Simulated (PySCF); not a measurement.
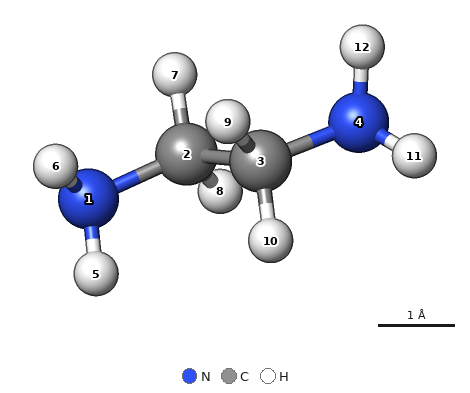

*The starting structure (ball-and-stick view, seen at a tilt; atoms are numbered from 1 in the order of the input).*

Bond lengths as drawn: C–C 1.54 Å, C–H 1.09 to 1.11 Å, C–N 1.45 Å and H–N 1.01 to 1.02 Å.

C2H8N2: geometry relaxation

C2H8N2, SMILES NCCN, computed with PBE0-D3(BJ)/def2-SVP geometry optimisation from a GFN2-xTB Hessian, gas phase (PySCF 2.14.0).

**Input file**
```
{"job": {"kind": "geom", "xc": "PBE0", "basis": "def2-SVP", "d3": "d3bj", "grid": 1, "maxiter": 40}, "charge": 0, "multiplicity": 1}
N      1.933268    -0.143317    -0.143089
C      0.561719    -0.612753    -0.178791
C     -0.496293     0.472957     0.071172
N     -1.826436    -0.081867    -0.107845
H      2.080477     0.559528    -0.860274
H      2.131659     0.289118     0.753897
H      0.459018    -1.396975     0.577226
H      0.378150    -1.060974    -1.157463
H     -0.331865     0.908862     1.074845
H     -0.372181     1.274915    -0.664739
H     -2.477830     0.638702    -0.399366
H     -2.163809    -0.470471     0.766774
```

The first line tells a small driver script what to run in PySCF; the rest is the geometry in Å.

Launch command:
```bash
OMP_NUM_THREADS=1 python <driver script> task.json out
```

**The program's output**
```
step      E/eV     max force
  0     -5174.39969   0.9813
  1     -5174.43867   0.4455
  2     -5174.42677   0.5060
  3     -5174.44670   0.4126
  4     -5174.44838   0.1803
  5     -5174.44986   0.3211
  6     -5174.45241   0.2265
  7     -5174.45378   0.0620
  8     -5174.45482   0.0808
  9     -5174.45542   0.0681
 10     -5174.45575   0.0146
```

**Trajectory as extended XYZ (Å, eV, eV/Å), 11 frames, from step=0 to step=10**
```
12
Properties=species:S:1:pos:R:3:forces:R:3 step=0 energy=-5174.39969
N     1.9333   -0.1433   -0.1431   -0.0420  -0.2850   0.0160
C     0.5617   -0.6128   -0.1788    0.3900   0.8870   0.1550
C    -0.4963    0.4730    0.0712   -0.1870  -0.7880  -0.1690
N    -1.8264   -0.0819   -0.1078    0.0600   0.0780  -0.0140
H     2.0805    0.5595   -0.8603    0.0580   0.1600  -0.0210
H     2.1317    0.2891    0.7539    0.0870   0.1350   0.0570
H     0.4590   -1.3970    0.5772   -0.1660  -0.3170   0.1160
H     0.3782   -1.0610   -1.1575   -0.2050  -0.2130  -0.2120
H    -0.3319    0.9089    1.0748    0.1050   0.1830   0.0550
H    -0.3722    1.2749   -0.6647    0.2140   0.2030  -0.1230
H    -2.4778    0.6387   -0.3994   -0.1510   0.0130   0.1260
H    -2.1638   -0.4705    0.7668   -0.1630  -0.0560   0.0140
12
Properties=species:S:1:pos:R:3:forces:R:3 step=1 energy=-5174.43867
N     1.9348   -0.1499   -0.1119   -0.0280  -0.0710  -0.0180
C     0.5623   -0.6055   -0.1873    0.1160   0.2810   0.0640
C    -0.5010    0.4737    0.0254   -0.0860  -0.1330   0.0510
N    -1.8382   -0.0683   -0.1101   -0.3110   0.1780   0.1100
H     2.1048    0.5698   -0.8115    0.0220   0.0360   0.0180
H     2.1195    0.2751    0.7943    0.0180   0.0470   0.0100
H     0.4223   -1.4030    0.5605   -0.0620  -0.0920   0.0110
H     0.3929   -1.0656   -1.1710   -0.0720  -0.0940  -0.0550
H    -0.3117    0.9705    1.0059    0.0560   0.0300  -0.0960
H    -0.3765    1.2491   -0.7479    0.1120   0.0510  -0.0190
H    -2.5193    0.6840   -0.2625    0.2350  -0.3430   0.1600
H    -2.1141   -0.5522    0.7485   -0.0010   0.1090  -0.2360
12
Properties=species:S:1:pos:R:3:forces:R:3 step=2 energy=-5174.42677
N     1.9383   -0.1518   -0.0905    0.0220   0.2340  -0.0650
C     0.5663   -0.5951   -0.2149   -0.1080  -0.3970   0.0500
C    -0.5052    0.4679   -0.0006   -0.0070   0.3290   0.1760
N    -1.8466   -0.0860   -0.0549    0.4500  -0.1130  -0.2020
H     2.1271    0.6141   -0.7440   -0.0550  -0.1930   0.1200
H     2.1115    0.2325    0.8404   -0.0640  -0.0690  -0.1060
H     0.3882   -1.4305    0.4978    0.0950   0.2000  -0.1050
H     0.4049   -1.0426   -1.2146    0.0800   0.0570   0.1070
H    -0.2642    1.0151    0.9494   -0.0990  -0.1300  -0.1920
H    -0.3905    1.2250   -0.8038   -0.1210  -0.1180   0.1060
H    -2.5328    0.6208   -0.2627   -0.2460   0.3470  -0.0940
H    -2.1213   -0.4917    0.8309    0.0550  -0.1470   0.2050
12
Properties=species:S:1:pos:R:3:forces:R:3 step=3 energy=-5174.44670
N     1.9333   -0.1516   -0.1106    0.0060  -0.0180   0.0340
C     0.5606   -0.5994   -0.1790   -0.0450  -0.0330  -0.0440
C    -0.5027    0.4780    0.0235    0.0550   0.0340  -0.0550
N    -1.8374   -0.0587   -0.1226   -0.3590   0.0750   0.1890
H     2.1070    0.5643   -0.8128    0.0070   0.0260  -0.0340
H     2.1214    0.2854    0.7897    0.0060   0.0060   0.0190
H     0.4122   -1.3997    0.5684    0.0000   0.0030   0.0170
H     0.3780   -1.0770   -1.1570    0.0100   0.0170   0.0240
H    -0.3092    0.9858    0.9951    0.0130   0.0180   0.0270
H    -0.3574    1.2523   -0.7507    0.0190  -0.0060  -0.0080
H    -2.5259    0.6945   -0.2206    0.2290  -0.2950   0.1070
H    -2.1040   -0.5963    0.7091    0.0590   0.1740  -0.2770
12
Properties=species:S:1:pos:R:3:forces:R:3 step=4 energy=-5174.44838
N     1.9328   -0.1547   -0.0953   -0.0140   0.0090  -0.0050
C     0.5588   -0.5959   -0.1933   -0.0440  -0.1230  -0.0100
C    -0.5034    0.4811    0.0062    0.0170   0.0870   0.0030
N    -1.8401   -0.0641   -0.0998    0.0990   0.0050  -0.1490
H     2.1215    0.5733   -0.7822   -0.0050  -0.0070  -0.0190
H     2.1077    0.2683    0.8148   -0.0080  -0.0100   0.0100
H     0.3919   -1.4067    0.5410    0.0280   0.0490   0.0040
H     0.3879   -1.0644   -1.1783    0.0380   0.0280   0.0280
H    -0.2884    1.0095    0.9636   -0.0200  -0.0130   0.0200
H    -0.3672    1.2433   -0.7827   -0.0490  -0.0330  -0.0040
H    -2.5347    0.6673   -0.1989   -0.0560   0.1310  -0.0080
H    -2.0910   -0.5792    0.7371    0.0150  -0.1230   0.1310
12
Properties=species:S:1:pos:R:3:forces:R:3 step=5 energy=-5174.44986
N     1.9294   -0.1618   -0.0778   -0.0430   0.0290  -0.0410
C     0.5521   -0.5938   -0.2001    0.0500   0.0000   0.0470
C    -0.5034    0.4935   -0.0173   -0.0490   0.0690   0.0660
N    -1.8412   -0.0576   -0.1008   -0.1910   0.1210   0.1130
H     2.1348    0.5683   -0.7601   -0.0200  -0.0530   0.0410
H     2.0923    0.2542    0.8386   -0.0150  -0.0100  -0.0340
H     0.3688   -1.3991    0.5366    0.0190   0.0400  -0.0150
H     0.3986   -1.0603   -1.1872    0.0130  -0.0110   0.0050
H    -0.2789    1.0421    0.9309   -0.0350  -0.0660  -0.0820
H    -0.3794    1.2367   -0.8272   -0.0190  -0.0320   0.0370
H    -2.5496    0.6812   -0.1281    0.2390  -0.2110   0.0380
H    -2.0477   -0.6257    0.7249    0.0500   0.1240  -0.1740
12
Properties=species:S:1:pos:R:3:forces:R:3 step=6 energy=-5174.45241
N     1.9291   -0.1540   -0.1054    0.0410   0.0210   0.0280
C     0.5557   -0.5981   -0.1760   -0.0400  -0.0140  -0.0430
C    -0.5032    0.4849    0.0131    0.0260  -0.0140  -0.0340
N    -1.8401   -0.0480   -0.1321   -0.1130  -0.0340   0.1240
H     2.1065    0.5599   -0.8099    0.0030  -0.0010  -0.0090
H     2.1162    0.2854    0.7945    0.0000  -0.0010  -0.0020
H     0.4030   -1.3895    0.5796   -0.0060  -0.0110   0.0190
H     0.3781   -1.0842   -1.1501   -0.0040   0.0060   0.0110
H    -0.3089    0.9988    0.9813    0.0120   0.0190   0.0350
H    -0.3529    1.2512   -0.7674    0.0170   0.0140  -0.0190
H    -2.5248    0.7065   -0.1655    0.0370  -0.1310   0.0600
H    -2.0829   -0.6351    0.6702    0.0270   0.1460  -0.1710
12
Properties=species:S:1:pos:R:3:forces:R:3 step=7 energy=-5174.45378
N     1.9295   -0.1561   -0.0969    0.0040   0.0000   0.0080
C     0.5548   -0.5965   -0.1834   -0.0170  -0.0240  -0.0080
C    -0.5033    0.4871    0.0050    0.0150   0.0080  -0.0140
N    -1.8400   -0.0517   -0.1231   -0.0330   0.0400  -0.0340
H     2.1169    0.5585   -0.7979    0.0020   0.0040  -0.0110
H     2.1072    0.2807    0.8059    0.0020   0.0020   0.0030
H     0.3928   -1.3922    0.5667    0.0010   0.0040   0.0070
H     0.3838   -1.0772   -1.1612    0.0050   0.0040   0.0060
H    -0.3008    1.0077    0.9687    0.0030   0.0110   0.0220
H    -0.3588    1.2492   -0.7812   -0.0020   0.0000  -0.0110
H    -2.5320    0.6933   -0.1546    0.0150  -0.0190   0.0160
H    -2.0741   -0.6251    0.6844    0.0070  -0.0300   0.0160
12
Properties=species:S:1:pos:R:3:forces:R:3 step=8 energy=-5174.45482
N     1.9282   -0.1590   -0.0906   -0.0110   0.0020  -0.0070
C     0.5519   -0.5947   -0.1842    0.0040  -0.0170   0.0100
C    -0.5034    0.4926   -0.0023    0.0040   0.0190   0.0070
N    -1.8403   -0.0474   -0.1255   -0.0700   0.0270   0.0270
H     2.1232    0.5516   -0.7940   -0.0020  -0.0050   0.0000
H     2.1016    0.2812    0.8115    0.0000   0.0010  -0.0020
H     0.3830   -1.3882    0.5673    0.0050   0.0120  -0.0020
H     0.3845   -1.0768   -1.1617    0.0060   0.0000   0.0020
H    -0.2981    1.0188    0.9590   -0.0050  -0.0060  -0.0020
H    -0.3588    1.2499   -0.7937   -0.0050  -0.0040  -0.0020
H    -2.5375    0.6953   -0.1246    0.0580  -0.0550   0.0120
H    -2.0584   -0.6454    0.6712    0.0180   0.0260  -0.0430
12
Properties=species:S:1:pos:R:3:forces:R:3 step=9 energy=-5174.45542
N     1.9271   -0.1601   -0.0906   -0.0030   0.0070  -0.0040
C     0.5502   -0.5940   -0.1811    0.0040  -0.0040   0.0020
C    -0.5034    0.4955   -0.0032   -0.0010   0.0100   0.0040
N    -1.8406   -0.0432   -0.1316   -0.0420   0.0010   0.0440
H     2.1230    0.5463   -0.7980   -0.0030  -0.0080   0.0040
H     2.1021    0.2845    0.8092   -0.0020  -0.0010  -0.0050
H     0.3808   -1.3836    0.5744    0.0030   0.0070  -0.0010
H     0.3822   -1.0801   -1.1566    0.0020   0.0000   0.0040
H    -0.3010    1.0206    0.9595   -0.0050  -0.0070  -0.0090
H    -0.3552    1.2527   -0.7943   -0.0030  -0.0060   0.0050
H    -2.5373    0.6988   -0.1087    0.0350  -0.0410   0.0090
H    -2.0520   -0.6596    0.6534    0.0130   0.0420  -0.0520
12
Properties=species:S:1:pos:R:3:forces:R:3 step=10 energy=-5174.45575
N     1.9265   -0.1602   -0.0916    0.0020   0.0050   0.0000
C     0.5495   -0.5939   -0.1782    0.0010   0.0020   0.0000
C    -0.5034    0.4965   -0.0021   -0.0030  -0.0010   0.0010
N    -1.8408   -0.0404   -0.1369   -0.0020   0.0030   0.0130
H     2.1221    0.5414   -0.8038   -0.0020  -0.0030   0.0030
H     2.1028    0.2897    0.8053   -0.0010  -0.0010  -0.0060
H     0.3815   -1.3803    0.5806    0.0010   0.0010  -0.0010
H     0.3799   -1.0832   -1.1517    0.0000   0.0000   0.0020
H    -0.3045    1.0182    0.9629   -0.0010  -0.0010  -0.0050
H    -0.3513    1.2553   -0.7907   -0.0010  -0.0020   0.0020
H    -2.5360    0.7012   -0.1006    0.0030  -0.0100   0.0030
H    -2.0505   -0.6666    0.6391    0.0020   0.0080  -0.0120
```

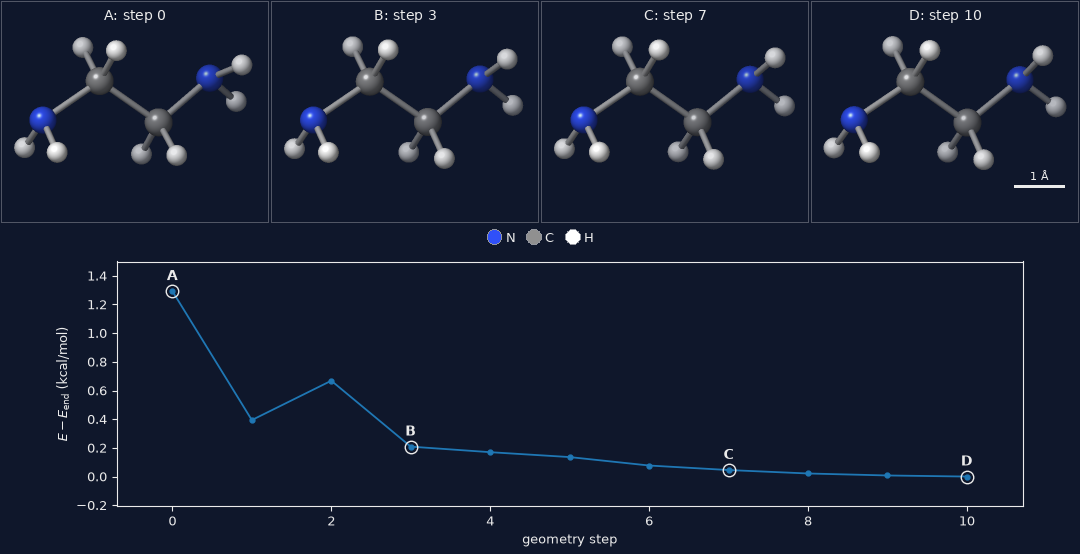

*Frames of the relaxation (ball-and-stick view, seen at a tilt) above the curves, on which the letters mark them (steps are counted from 0).*

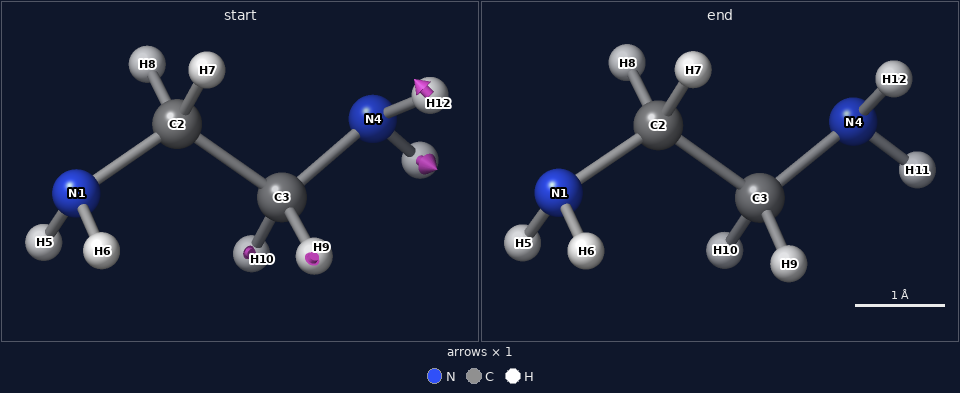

*Before (left) and after (right) the relaxation, at one scale (ball-and-stick view, seen at a tilt). The pink arrows give the displacements, at true length.*

The energy falls by 1.29 kcal/mol in 10 geometry steps. Largest force component: 0.89 eV/Å at the start, 0.013 eV/Å at the end. H11 moves most after the best rigid fit: 0.31 Å. By element the largest moves are H 0.31 Å, C 0.08 Å, N 0.05 Å. Distances before and after: C2–H7 1.094 → 1.106 Å, C2–H8 1.092 → 1.103 Å, C2–C3 1.536 → 1.526 Å, C3–H10 1.095 → 1.105 Å. Among the angles that change: H7–C2–H8 108.0° → 105.5°. (Atoms are counted from 1 in the order of the input.)

**Key numbers**

| quantity | value |
| --- | --- |
| outcome | converged |
| total energy | −190.157743 hartree |
| hardware | 1 CPU thread, shared host |
| wall time | 25 s |
| peak memory | 0.39 GiB |

Hardware: one thread of Arm Neoverse V2. The machine was shared with other jobs.
